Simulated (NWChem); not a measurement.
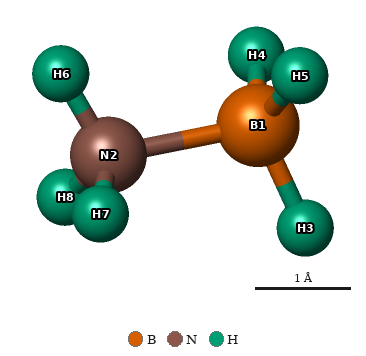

The structure as given in the input (ball-and-stick view, seen at a tilt; atoms are numbered from 1 in the order of the input). Bond lengths as drawn: B–H 1.21 Å, B–N 1.64 Å and H–N 1.01 Å.

BNH6: energy and gradient calculation (part 1 of 3)

- system: BNH6, SMILES [BH3-][NH3+]
- method: B3LYP/6-31G*, RKS (NWChem 7.3.0)

The geometry comes from this level: PBE0-D4/def2-TZVP.

## Input file
```
start nw
memory 2200 mb
geometry noautosym nocenter noautoz
  B    -0.191300    0.250800   -0.775400
  N     0.206500   -0.255100    0.731700
  H    -0.078200   -0.728400   -1.481000
  H    -1.332600    0.649700   -0.687200
  H     0.604400    1.126600   -1.038400
  H     0.140800    0.507000    1.398700
  H     1.156600   -0.611300    0.755300
  H    -0.414000   -0.996500    1.040500
end
basis "ao basis"
  * library 6-31G*
end
dft
  xc b3lyp
  grid xfine
  convergence energy 1e-08
  iterations 100
  mulliken
end
task dft gradient
```

Hardware: 1 thread of Intel Xeon (Granite Rapids), 128 GiB of memory available, shared host.

Run as:
```bash
nwchem nw.nw > nw.out
```

## The program's output
```
Northwest Computational Chemistry Package (NWChem) 7.3.0
             --------------------------------------------------------

           Job information
           ---------------

    nwchem branch   = 7.3.0
    use scalapack   = T
    input           = nw.nw
    prefix          = nw.
    data base       = ./nw.db
    status          = startup
    nproc           =        1

           Memory information
           ------------------

    heap     =     72089600 doubles =      550.0 Mbytes
    stack    =     72089597 doubles =      550.0 Mbytes
    global   =    144179200 doubles =     1100.0 Mbytes (distinct from heap & stack)
    total    =    288358397 doubles =     2200.0 Mbytes
    verify   = yes
    hardfail = no

           Directory information
           ---------------------

  0 permanent = .
  0 scratch   = .

                                NWChem Input Module
                                -------------------

 Scaling coordinates for geometry "geometry" by  1.889725989
 (inverse scale =  0.529177249)

                             Geometry "geometry" -> ""
                             -------------------------

 Output coordinates in angstroms (scale by  1.889725989 to convert to a.u.)

  No.       Tag          Charge          X              Y              Z
 ---- ---------------- ---------- -------------- -------------- --------------
    1 B                    5.0000    -0.19130000     0.25080000    -0.77540000
    2 N                    7.0000     0.20650000    -0.25510000     0.73170000
    3 H                    1.0000    -0.07820000    -0.72840000    -1.48100000
    4 H                    1.0000    -1.33260000     0.64970000    -0.68720000
    5 H                    1.0000     0.60440000     1.12660000    -1.03840000
    6 H                    1.0000     0.14080000     0.50700000     1.39870000
    7 H                    1.0000     1.15660000    -0.61130000     0.75530000
    8 H                    1.0000    -0.41400000    -0.99650000     1.04050000

      Atomic Mass
      -----------

      B                 11.009310
      N                 14.003070
      H                  1.007825

 Effective nuclear repulsion energy (a.u.)      40.7545657350

            Nuclear Dipole moment (a.u.)
            ----------------------------
        X                 Y               Z
 ---------------- ---------------- ----------------
     1.0695849095    -1.1047338129     2.3296541987

            XYZ format geometry
            -------------------
     8
 geometry
 B                    -0.19130000     0.25080000    -0.77540000
 N                     0.20650000    -0.25510000     0.73170000
 H                    -0.07820000    -0.72840000    -1.48100000
 H                    -1.33260000     0.64970000    -0.68720000
 H                     0.60440000     1.12660000    -1.03840000
 H                     0.14080000     0.50700000     1.39870000
 H                     1.15660000    -0.61130000     0.75530000
 H                    -0.41400000    -0.99650000     1.04050000

 ==============================================================================
                                internuclear distances
 ------------------------------------------------------------------------------
       center one      |      center two      | atomic units |  angstroms
 ------------------------------------------------------------------------------
    2 N                |   1 B                |     3.09680  |     1.63876
    3 H                |   1 B                |     2.29078  |     1.21223
    4 H                |   1 B                |     2.29075  |     1.21222
    5 H                |   1 B                |     2.29065  |     1.21216
    6 H                |   2 N                |     1.91786  |     1.01489
    7 H                |   2 N                |     1.91798  |     1.01495
    8 H                |   2 N                |     1.91791  |     1.01491
 ------------------------------------------------------------------------------
                         number of included internuclear distances:          7
 ==============================================================================

 ==============================================================================
                                 internuclear angles
 ------------------------------------------------------------------------------
        center 1       |       center 2       |       center 3       |  degrees
 ------------------------------------------------------------------------------
    2 N                |   1 B                |   3 H                |   105.27
    2 N                |   1 B                |   4 H                |   105.26
    2 N                |   1 B                |   5 H                |   105.26
    3 H                |   1 B                |   4 H                |   113.33
    3 H                |   1 B                |   5 H                |   113.33
    4 H                |   1 B                |   5 H                |   113.33
    1 B                |   2 N                |   6 H                |   110.91
    1 B                |   2 N                |   7 H                |   110.91
    1 B                |   2 N                |   8 H                |   110.91
    6 H                |   2 N                |   7 H                |   107.99
    6 H                |   2 N                |   8 H                |   108.00
    7 H                |   2 N                |   8 H                |   107.99
 ------------------------------------------------------------------------------
                            number of included internuclear angles:         12
 ==============================================================================

 Summary of "ao basis" -> "" (cartesian)
 ------------------------------------------------------------------------------
       Tag                 Description            Shells   Functions and Types
 ---------------- ------------------------------  ------  ---------------------
 *                           6-31G*                   on all atoms

                                 NWChem DFT Module
                                 -----------------

                      Basis "ao basis" -> "ao basis" (cartesian)
                      -----
  [basis functions not shown]

 Summary of "ao basis" -> "ao basis" (cartesian)
 ------------------------------------------------------------------------------
       Tag                 Description            Shells   Functions and Types
 ---------------- ------------------------------  ------  ---------------------
 B                           6-31G*                  6       15   3s2p1d
 N                           6-31G*                  6       15   3s2p1d
 H                           6-31G*                  2        2   2s

 Summary of "ao basis" -> "ao basis" (cartesian)
 ------------------------------------------------------------------------------
       Tag                 Description            Shells   Functions and Types
 ---------------- ------------------------------  ------  ---------------------
 B                           6-31G*                  6       15   3s2p1d
 N                           6-31G*                  6       15   3s2p1d
 H                           6-31G*                  2        2   2s

  Caching 1-el integrals
  itol2e modified to match energy
  convergence criterion.
  tol_rho modified to match energy
  convergence criterion.

            General Information
            -------------------
          SCF calculation type: DFT
          Wavefunction type:  closed shell.
          No. of atoms     :     8
          No. of electrons :    18
           Alpha electrons :     9
            Beta electrons :     9
          Charge           :     0
          Spin multiplicity:     1
          Use of symmetry is: off; symmetry adaption is: off
          Maximum number of iterations: 100
          AO basis - number of functions:    42
                     number of shells:    24
          Convergence on energy requested:  1.00D-08
          Convergence on density requested:  1.00D-05
          Convergence on gradient requested:  5.00D-04

              XC Information
              --------------
                         B3LYP Method XC Potential
                     Hartree-Fock (Exact) Exchange  0.200
                        Slater Exchange Functional  0.800 local
                    Becke 1988 Exchange Functional  0.720 non-local
              Lee-Yang-Parr Correlation Functional  0.810
                  VWN I RPA Correlation Functional  0.190 local

             Grid Information
             ----------------
          Grid used for XC integration:  xfine
          Radial quadrature: Mura-Knowles
          Angular quadrature: Lebedev.
          Tag              B.-S. Rad. Rad. Pts. Rad. Cut. Ang. Pts.
          ---              ---------- --------- --------- ---------
          B                   0.85      100           8.0      1454
          N                   0.65      100           8.0      1454
          H                   0.35      100           9.0      1202
          Grid pruning is: on
          Number of quadrature shells:   800
          Spatial weights used:  Erf1

          Convergence Information
          -----------------------
          Convergence aids based upon iterative change in
          total energy or number of iterations.
          Levelshifting, if invoked, occurs when the
          HOMO/LUMO gap drops below (HL_TOL):  1.00D-02
          DIIS, if invoked, will attempt to extrapolate
          using up to (NFOCK): 10 stored Fock matrices.

                    Damping( 0%)  Levelshifting(0.5)       DIIS
                  --------------- ------------------- ---------------
          dE  on:    start            ASAP                start
          dE off:    2 iters        100 iters           100 iters

      Screening Tolerance Information
      -------------------------------
          Density screening/tol_rho:  1.00D-11
          AO Gaussian exp screening on grid/accAOfunc:  18
          CD Gaussian exp screening on grid/accCDfunc:  20
          XC Gaussian exp screening on grid/accXCfunc:  20
          Schwarz screening/accCoul:  1.00D-09

      Superposition of Atomic Density Guess
      -------------------------------------

 Sum of atomic energies:         -81.80922197

      Non-variational initial energy
      ------------------------------

 Total energy =     -82.964849
 1-e energy   =    -189.154547
 2-e energy   =      65.435132
 HOMO         =      -0.374150
 LUMO         =       0.095855

   Time after variat. SCF:      0.1

     ---------------------------------------------
      Total Density - Mulliken Population Analysis
     ---------------------------------------------

    Atom       Charge   Shell Charges
 -----------   ------   -------------------------------------------------------
    1 B    5     5.34   2.00  0.59  1.45  0.52  0.68  0.11
    2 N    7     7.85   2.00  0.79  2.51  0.77  1.73  0.05
    3 H    1     1.04   0.51  0.54
    4 H    1     1.04   0.51  0.54
    5 H    1     1.04   0.51  0.54
    6 H    1     0.56   0.41  0.15
    7 H    1     0.56   0.41  0.15
    8 H    1     0.56   0.41  0.15
   Time prior to 1st pass:      0.1

 Grid_pts file          = ./nw.gridpts.0
 Record size in doubles =  12289        No. of grid_pts per rec  =   3070
 Max. records in memory =    418        Max. recs in file   = *********

 Grid integrated density:      18.000000325438
 Requested integration accuracy:   0.10E-07

           Memory utilization after 1st SCF pass:
           Heap Space remaining (MW):       33.40            33395920
          Stack Space remaining (MW):       72.09            72089156

   convergence    iter        energy       DeltaE   RMS-Dens  Diis-err    time
 ---------------- ----- ----------------- --------- --------- ---------  ------
 d= 0,ls=0.0,diis     1    -83.1789319191 -1.24D+02  1.18D-02  2.67D-01     1.2
 Grid integrated density:      18.000000347922
 Requested integration accuracy:   0.10E-07
 d= 0,ls=0.0,diis     2    -83.2089923069 -3.01D-02  4.13D-03  3.00D-02     2.2
 d= 0,ls=0.0,diis     3    -83.2109463267 -1.95D-03  1.55D-03  1.81D-02     3.2
 d= 0,ls=0.0,diis     4    -83.2128795132 -1.93D-03  3.47D-04  4.21D-04     4.2
 d= 0,ls=0.0,diis     5    -83.2129236577 -4.41D-05  9.29D-05  2.64D-05     5.2
  Resetting Diis
 d= 0,ls=0.0,diis     6    -83.2129274177 -3.76D-06  7.01D-06  1.10D-07     6.2
 d= 0,ls=0.0,diis     7    -83.2129274332 -1.56D-08  1.06D-06  1.05D-09     7.2
 d= 0,ls=0.0,diis     8    -83.2129274334 -1.09D-10  3.89D-07  5.68D-10     8.2

         Total DFT energy =      -83.212927433355
      One electron energy =     -191.165838461929
           Coulomb energy =       80.425753997796
    Exchange-Corr. energy =      -13.227408704184
 Nuclear repulsion energy =       40.754565734962

 Numeric. integr. density =       18.000000001697

     Total iterative time =      8.1s

                       DFT Final Molecular Orbital Analysis
                       ------------------------------------
```

Run time: the NWChem run behind this (8 atoms in its input) took 11 s of wall time on one thread of Intel Xeon 6975P-C (Granite Rapids). The machine was shared with other jobs, which can slow a run.
